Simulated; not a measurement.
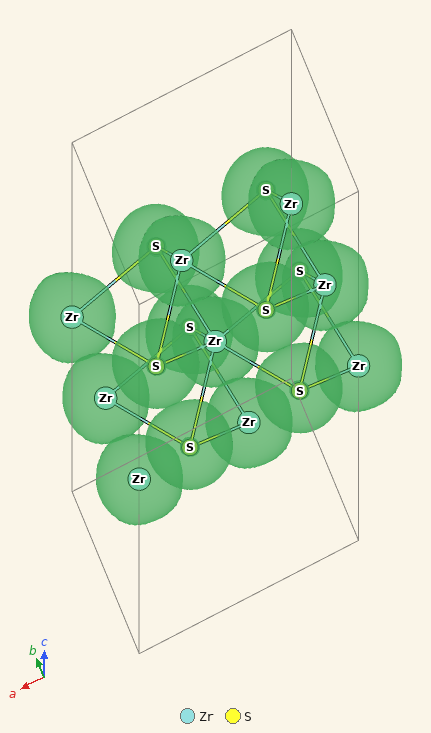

*ZrS$_{2}$ (slab). Isosurface of the valence charge density (pseudo) at 0.5 e/Å³ (green), seen at an oblique angle. Sticks mark near contacts.*

A point of a scan over the structure, not its minimum; not relaxed (largest force 1.2 eV/Å); PAW files of the earlier set (soft_1).

These are results of DFT PBE+D3(BJ), scalar-relativistic, plane waves, PAW, not measurements.

Q: What does this surface tell about the bonding?

A: At this value the density breaks into separate islands; it holds about 65 % of the electrons treated as valence (semicore included). It bridges none of the near contacts. It is pinched off along the sampled Zr–S (2.62 Å) contacts. On the grid the lowest density along these lines, outside the cores, is 0.4 e/Å³ (Zr–S, 2.62 Å).

Q: Does the calculation make it a metal, or give it a gap?

A: It is gapped, with a Kohn–Sham gap of 1.0 eV on the k-point mesh, an upper bound to the gap of this method.

Time and hardware: the PBE+D3(BJ) single point behind this (3 atoms in its input) needed 8.6 s on one thread of AMD EPYC 7R43 (Zen 3), with a peak memory of 0.49 GiB. The host was shared, so the time is rough. The program was a development build.
